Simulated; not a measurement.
# HfO₂: zone-centre modes as displacements

HfO₂ in the trigonal space group P3̄m1. The arrows show how the atoms move in three of the vibrations at the zone centre; half a period later all arrows turn round. Modes computed with PBEsol by linear response (a plane-wave cutoff of 420 eV and 9 × 9 × 4 k-points), at the computed lattice constants.

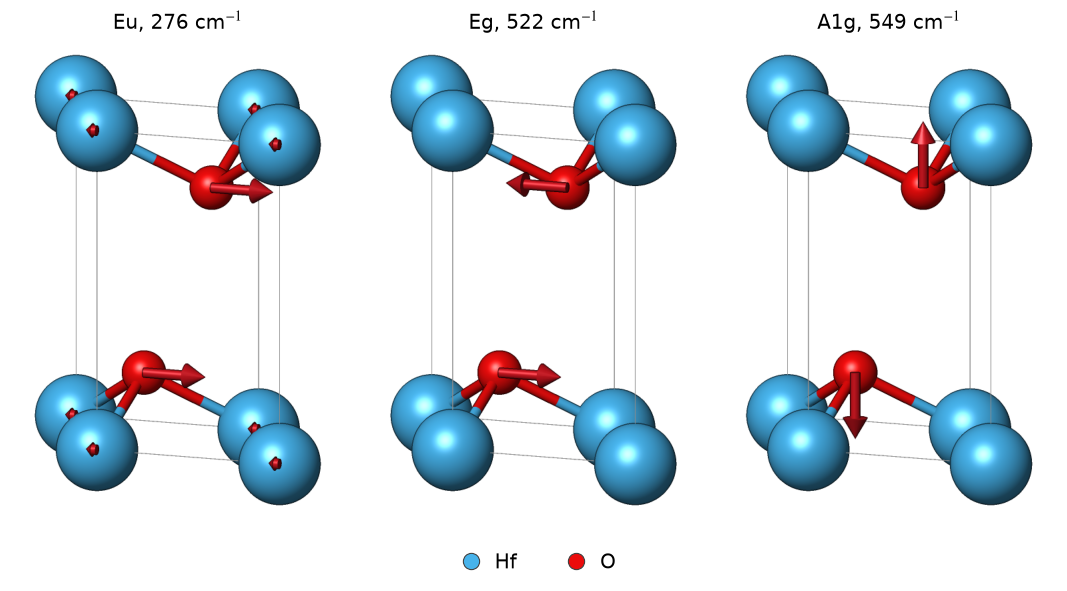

The Eu mode at 276 cm⁻¹ is twofold, so the motion can also point elsewhere; in it O has 85 % of the kinetic energy. The Eg mode at 522 cm⁻¹ is twofold, so the motion can also point elsewhere; in it only O atoms move. It is seen in Raman scattering. The A1g mode at 549 cm⁻¹: only O atoms move. It is seen in Raman scattering. The electric field that a polar vibration sets up near the zone centre splits off a longitudinal mode at a higher frequency, which isn't drawn here.

The structure was drawn up for calculations; no measured crystal of this kind stands behind it.

The run (DFPT phonons and Raman tensors, PBEsol, HfO2, 3 atoms, k-mesh 9×9×4, cutoff 420 eV) took 4.6 min on 4 threads of Arm Neoverse V2, shared host.
